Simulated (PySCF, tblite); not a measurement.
**C3H11GeSi radical: geometry, infrared bands and EPR parameters**

Wanted: the infrared bands and EPR parameters of C3H11GeSi radical (`[CH3][GeH2][C](C)[SiH3]`), by calculation.

Computed with tblite 0.8.0 and PySCF 2.14.0, with density-fitted response routines of our own, on a single molecule in the gas phase. Atoms count from 0, in the outputs and in this text.

### 1 The starting structure

16 atoms, charge 0, multiplicity 2; geometry from: force field or distance geometry start.

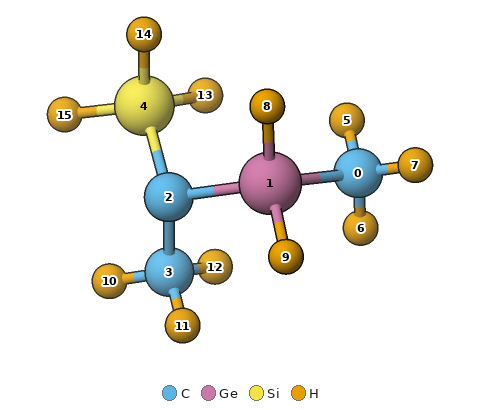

The starting geometry (carbon blue, germanium pink, silicon yellow, hydrogen amber), atoms numbered; sticks join atoms by distance.

### 2 Relaxing the molecule with GFN2-xTB

Job settings and geometry (Å):

```
{"job": {"kind": "relax", "xc": "GFN2-xTB", "basis": "xTB"}, "charge": 0, "multiplicity": 2}
C      2.019900    -0.497900    -0.383400
Ge     0.694100    -0.807400     1.009000
C     -1.031000    -0.089200     0.516000
C     -1.544900    -0.720000    -0.782100
Si    -0.929000     1.775600     0.350200
H      2.116600     0.595300    -0.550900
H      1.676700    -0.977800    -1.325200
H      2.994000    -0.916900    -0.070600
H      1.180800    -0.138500     2.330200
H      0.560200    -2.339300     1.255500
H     -2.561000    -0.346300    -1.016200
H     -1.615300    -1.830700    -0.639200
H     -0.865100    -0.504200    -1.610200
H     -0.004200     2.119400    -0.754800
H     -0.435700     2.364100     1.602700
H     -2.263700     2.322800     0.057600
```

On the command line:

```sh
$ OMP_NUM_THREADS=1 python probes_run.py task.json out
```

This one command runs all jobs of the session in turn.

Log:

```text
step      E/eV     max force
  0    -423.88502    1.775
  1    -424.01118    1.117
  2    -424.07315    0.697
  3    -424.09339    0.524
  4    -424.11395    0.325
  5    -424.12113    0.330
  6    -424.13178    0.358
  7    -424.14448    0.405
  8    -424.16231    0.340
  9    -424.17820    0.295
 10    -424.19105    0.227
 11    -424.19919    0.206
 12    -424.20660    0.202
 13    -424.21516    0.201
 14    -424.22175    0.177
 15    -424.22661    0.141
 16    -424.23133    0.152
 17    -424.23614    0.187
 18    -424.24077    0.188
 19    -424.24481    0.174
 20    -424.24816    0.159
 21    -424.25126    0.152
 22    -424.25443    0.157
 23    -424.25780    0.182
 24    -424.26163    0.166
 25    -424.26582    0.167
 26    -424.27018    0.141
 27    -424.27476    0.166
 28    -424.27909    0.179
 29    -424.28234    0.131
 30    -424.28465    0.113
 31    -424.28646    0.116
 32    -424.28831    0.151
 33    -424.29072    0.161
 34    -424.29360    0.139
 35    -424.29674    0.121
 36    -424.29984    0.142
 37    -424.30247    0.157
 38    -424.30415    0.121
 39    -424.30484    0.052
 40    -424.30505    0.040
 41    -424.30517    0.031
 42    -424.30531    0.039
 43    -424.30553    0.038
 44    -424.30568    0.034
 45    -424.30583    0.039
 46    -424.30596    0.036
 47    -424.30608    0.022
 48    -424.30616    0.020
 49    -424.30623    0.018
 50    -424.30628    0.019
 51    -424.30633    0.018
 52    -424.30639    0.019
 53    -424.30646    0.019
 54    -424.30652    0.013
 55    -424.30655    0.011
 56    -424.30657    0.009
```

Relaxation path: (not every step is listed)

| step | energy from step 0 (eV) | largest force (eV/Å) |
| --- | --- | --- |
| 0 | 0.0000 | 1.7751 |
| 1 | -0.1262 | 1.1170 |
| 2 | -0.1881 | 0.6967 |
| 3 | -0.2084 | 0.5239 |
| 4 | -0.2289 | 0.3255 |
| 5 | -0.2361 | 0.3303 |
| 6 | -0.2468 | 0.3580 |
| 7 | -0.2595 | 0.4049 |
| 8 | -0.2773 | 0.3397 |
| 12 | -0.3216 | 0.2019 |
| 16 | -0.3463 | 0.1519 |
| 20 | -0.3631 | 0.1586 |
| 24 | -0.3766 | 0.1664 |
| 28 | -0.3941 | 0.1793 |
| 32 | -0.4033 | 0.1507 |
| 36 | -0.4148 | 0.1416 |
| 40 | -0.4200 | 0.0401 |
| 44 | -0.4207 | 0.0336 |
| 48 | -0.4211 | 0.0198 |
| 51 | -0.4213 | 0.0181 |
| 52 | -0.4214 | 0.0191 |
| 53 | -0.4214 | 0.0191 |
| 54 | -0.4215 | 0.0133 |
| 55 | -0.4215 | 0.0114 |
| 56 | -0.4216 | 0.0091 |

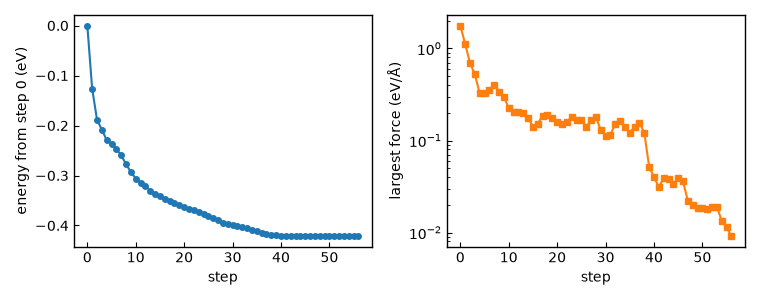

Energy and force, step by step.

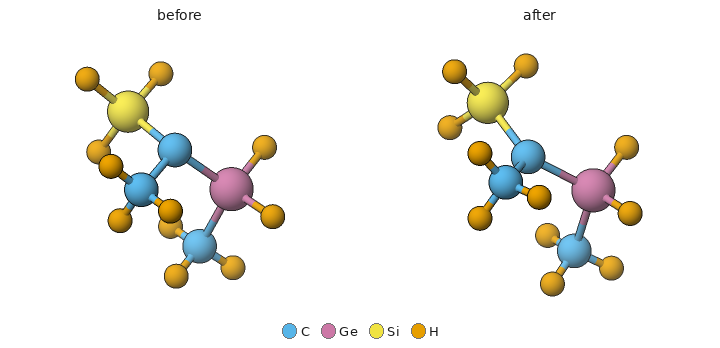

Before and after, at one scale.

Distances of close pairs at the start and the end, largest changes first:

| bond | before (Å) | after (Å) | change (Å) |
| --- | --- | --- | --- |
| Ge1–H8 | 1.559 | 1.505 | -0.053 |
| C2–C3 | 1.532 | 1.486 | -0.046 |
| Ge1–H9 | 1.557 | 1.512 | -0.045 |
| C0–Ge1 | 1.947 | 1.978 | +0.030 |
| C3–H11 | 1.122 | 1.092 | -0.030 |
| C0–H6 | 1.111 | 1.087 | -0.024 |
| C0–H5 | 1.110 | 1.087 | -0.024 |
| C0–H7 | 1.106 | 1.086 | -0.019 |

The next job starts from the end point, and lists it.

### 3 Harmonic vibrations with GFN2-xTB

Job settings and geometry (Å):

```
{"job": {"kind": "ir", "xc": "GFN2-xTB", "basis": "xTB"}, "charge": 0, "multiplicity": 2}
C      2.331766    -0.635692    -0.332339
Ge     0.771714    -0.789068     0.873517
C     -0.806103     0.077817     0.147801
C     -1.683707    -0.719306    -0.748504
Si    -1.053873     1.912730     0.325859
H      2.562760     0.409498    -0.519107
H      2.128748    -1.114827    -1.286563
H      3.205268    -1.107869     0.108305
H      1.132833    -0.191805     2.207314
H      0.477186    -2.254645     1.100890
H     -2.687927    -0.300802    -0.809513
H     -1.744406    -1.759545    -0.421020
H     -1.276678    -0.731227    -1.765329
H     -0.284347     2.661971    -0.682971
H     -0.604165     2.337210     1.654539
H     -2.476665     2.214504     0.135710
```

Log:

```text
mode    cm-1     km/mol
  1      18.2      0.53
  2      38.0      0.61
  3      81.9      0.96
  4     100.9      0.04
  5     129.1      0.22
  6     162.5      0.19
  7     245.8     11.44
  8     252.8      1.70
  9     406.9     37.60
 10     434.7      0.59
 11     519.6     61.57
 12     551.8     39.48
 13     570.8     56.66
 14     611.1     33.55
 15     648.6    183.65
 16     766.5    187.57
 17     788.4    429.50
 18     797.1    157.88
 19     803.6    124.43
 20     819.0    170.45
 21     827.7    149.37
 22     833.1     92.94
 23     956.6      0.94
 24    1096.5      4.85
 25    1176.9      9.21
 26    1316.4      2.01
 27    1386.1      9.85
 28    1460.8      0.82
 29    1463.6      0.07
 30    1465.2      4.61
 31    1470.9      5.55
 32    1897.0    360.63
 33    1979.5    480.99
 34    2151.8    311.14
 35    2220.8    290.45
 36    2228.8    328.15
 37    2905.8     17.15
 38    2961.7     24.22
 39    2995.8     30.47
 40    3015.5     24.50
 41    3019.3     17.14
 42    3020.6     32.68
```

Which atoms move in the most intense modes:

| cm⁻¹ | km/mol | atoms |
| --- | --- | --- |
| 649 | 183.7 | H9 39 %, H8 34 %, H7 12 % |
| 766 | 187.6 | H15 50 %, H14 40 % |
| 788 | 429.5 | H14 20 %, H7 17 %, H13 17 % |
| 1897 | 360.6 | H9 77 %, H8 22 % |
| 1980 | 481.0 | H8 77 %, H9 21 % |
| 2152 | 311.1 | H13 95 % |
| 2221 | 290.4 | H15 94 % |
| 2229 | 328.1 | H14 94 % |

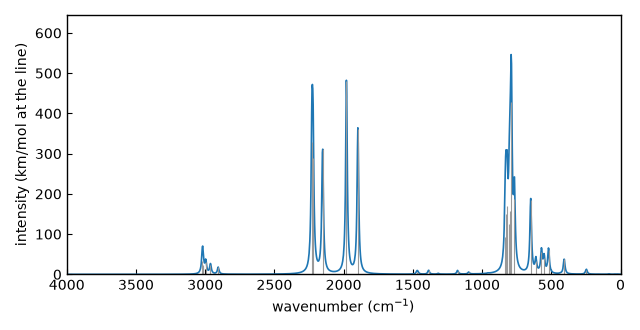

The infrared spectrum from these modes, unscaled. Lines are broadened to a width of 14 cm⁻¹ (Lorentzian).

### 4 g tensor and hyperfine couplings: B3LYP/def2-TZVP-core+pcH-1

Same as in step 3 but for these lines:

```diff
@@ -1,2 +1,2 @@
-{"job": {"kind": "ir", "xc": "GFN2-xTB", "basis": "xTB"}, "charge": 0, "multiplicity": 2}
+{"job": {"kind": "epr", "basis": "pcH-1"}, "charge": 0, "multiplicity": 2}
 C      2.331766    -0.635692    -0.332339
```

With the program's defaults for keys left out, this is: UKS B3LYP, def2-TZVP-core on Ge, pcH-1 on C H Si, non-relativistic, mean-field spin-orbit, GIAO.

Log:

```text
UKS, coarse grid
  cycle   1  E = -2487.36324517  |g| = 1.35e+00
  cycle   2  E = -2487.30214513  |g| = 9.23e-01
  cycle   3  E = -2487.43658326  |g| = 3.69e-01
  cycle   4  E = -2487.46946340  |g| = 3.61e-02
  cycle   5  E = -2487.47004537  |g| = 1.62e-02
  cycle   6  E = -2487.47017338  |g| = 3.32e-03
  cycle   7  E = -2487.47018066  |g| = 1.15e-03
  cycle   8  E = -2487.47018027  |g| = 6.27e-04
UKS, final grid
  cycle   1  E = -2487.47014654  |g| = 6.54e-04
  cycle   2  E = -2487.47014640  |g| = 8.83e-04
  cycle   3  E = -2487.47014673  |g| = 5.85e-05
  cycle   4  E = -2487.47014673  |g| = 3.96e-05
  cycle   5  E = -2487.47014673  |g| = 1.36e-05
E = -2487.47014673 Eh   <S^2> = 0.7540 (exact 0.7500)
g shifts (ppm)      1          2          3
  rmc          -131       -131       -131
  gc             34          1         20
  oz_so       -1618       -330        594
  total       -1715       -461        482
hyperfine (MHz)  atom isotope    a_iso     a_fc   dipolar eigenvalues
    0   13C      32.93      32.94     -3.75     -3.58      7.33
    1  73Ge      17.95      18.24     -0.89     -0.55      1.45
    2   13C      91.01      91.23    -72.21    -69.95    142.16
    3   13C     -28.47     -28.48     -2.94      0.71      2.23
    4  29Si      43.00      43.07     -2.03     -0.15      2.18
    5    1H      -2.65      -2.65     -2.98     -0.74      3.71
    6    1H      -2.43      -2.43     -2.89     -0.66      3.55
    7    1H       4.78       4.78     -2.30     -1.01      3.31
    8    1H      13.01      13.02     -2.89     -2.21      5.10
    9    1H       8.62       8.62     -2.76     -2.23      4.98
   10    1H      29.73      29.73     -4.32     -4.02      8.34
   11    1H      43.25      43.25     -4.42     -4.11      8.52
   12    1H     153.22     153.22     -5.75     -2.62      8.37
   13    1H      84.47      84.47     -3.35     -1.37      4.71
   14    1H      20.65      20.65     -3.23     -2.45      5.68
   15    1H      12.50      12.50     -3.10     -2.52      5.63
```

Wall time 2.8 min (1 thread of Arm Neoverse V1, shared host); peak memory 1.3 GiB.

Principal g values 2.00060, 2.00186, 2.00280; g(iso) = 2.00175, against 2.00232 for a free electron.

Hyperfine couplings; where a row names several nuclei, a(iso) is their mean (it holds for fast rotation or exchange) and the dipolar term the largest among them:

| nuclei | isotope | a(iso) (MHz) | a(iso) (G, at g = 2.0023) | largest dipolar term (MHz) |
| --- | --- | --- | --- | --- |
| C2 | 13C | 91.0 | 32.5 | 142.2 |
| H10, H11, H12 | 1H | 75.4 | 26.9 | 8.5 |
| Si4 | 29Si | 43.0 | 15.3 | 2.2 |
| H13, H14, H15 | 1H | 39.2 | 14.0 | 5.7 |
| C0 | 13C | 32.9 | 11.8 | 7.3 |
| C3 | 13C | -28.5 | -10.2 | -2.9 |
| Ge1 | 73Ge | 18.0 | 6.4 | 1.4 |
| H8, H9 | 1H | 10.8 | 3.9 | 5.1 |
| H5, H6, H7 | 1H | -0.1 | 0.0 | 3.7 |

Mulliken spin populations:

C0 0.04; Ge1 -0.04; C2 0.96; C3 -0.08; Si4 -0.04; H5 0.00; H6 0.00; H7 0.00; H8 0.01; H9 0.00; H10 0.01; H11 0.02; H12 0.06; H13 0.05; H14 0.01; H15 0.01

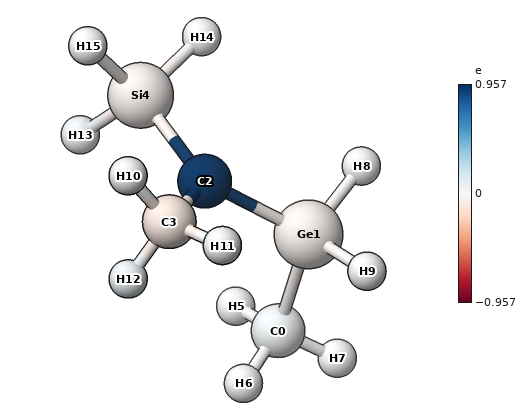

Mulliken spin populations, as colours on the atoms.

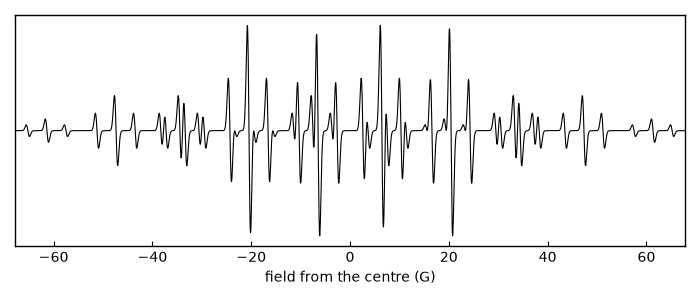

First-order isotropic spectrum (first derivative, main isotopes with spin only, couplings over 0.8 MHz, Gaussian width 0.3 G; couplings of the frozen geometry, rotation of groups not averaged beyond the rows shown).

The fields below are evaluated on a grid from the run's orbitals.

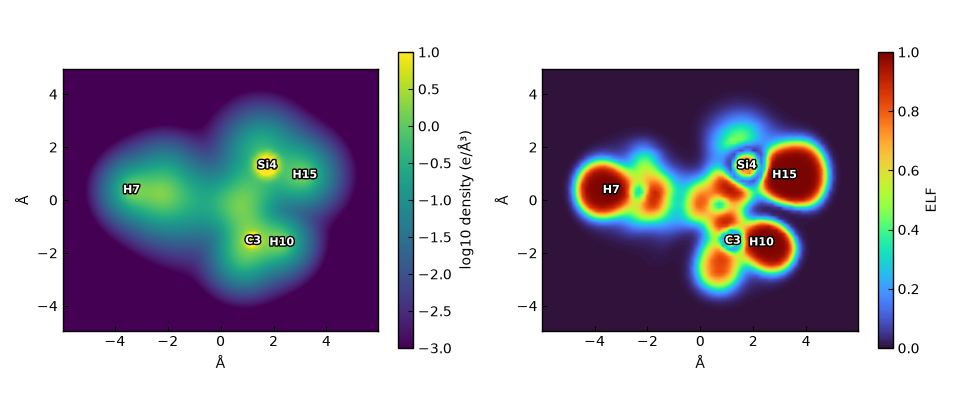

Density (left) and ELF (right) in a plane through or near 5 of the atoms.

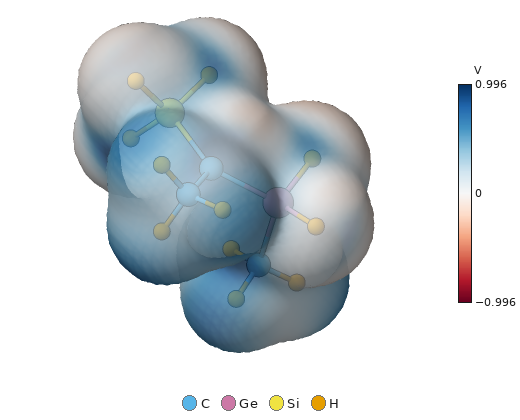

The potential that a unit positive charge feels on the 0.002 e/bohr³ surface, from -0.14 to 1.00 V.

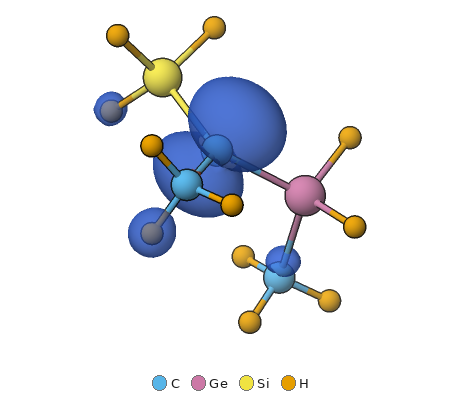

Spin density at ±0.04 e/Å³ (alpha excess blue, beta excess red).

### 5 Outcome

```
                                                                  quantity                  value
                                 strongest single infrared mode (GFN2-xTB)  1980 cm⁻¹, 481 km/mol
                                              zero-point energy (GFN2-xTB)          72.3 kcal/mol
                                                            g(iso) (B3LYP)                2.00175
                                                                      ⟨S²⟩     0.754 (exact 0.75)
                                        largest a(iso) (averaged by class)    13C on C2, 91.0 MHz
potential on the surface of density 0.002 e/bohr³, 1st and 99th percentile     -0.14 V and 1.00 V
```

Relaxing lowered the energy by 0.422 eV in 56 steps; the close pair that moved most is Ge1–H8, from 1.559 to 1.505 Å. All 42 modes are real, so the xTB geometry is a minimum. The strongest single mode, at 1980 cm⁻¹, moves mainly H8. Unscaled tight-binding wavenumbers are off by several per cent, some by more. Its intensities can rank the bands wrongly. C2 carries the largest spin population, 0.96 e. The isotropic g lies 0.6 ppt below the free-electron value. The hyperfine terms hold no scalar relativity, which the heavier nuclei need. These values are for one conformer; the search (at its own cheap level) found 2 more, at 0.19, 0.65 kcal/mol, and measured spectra average over such forms.
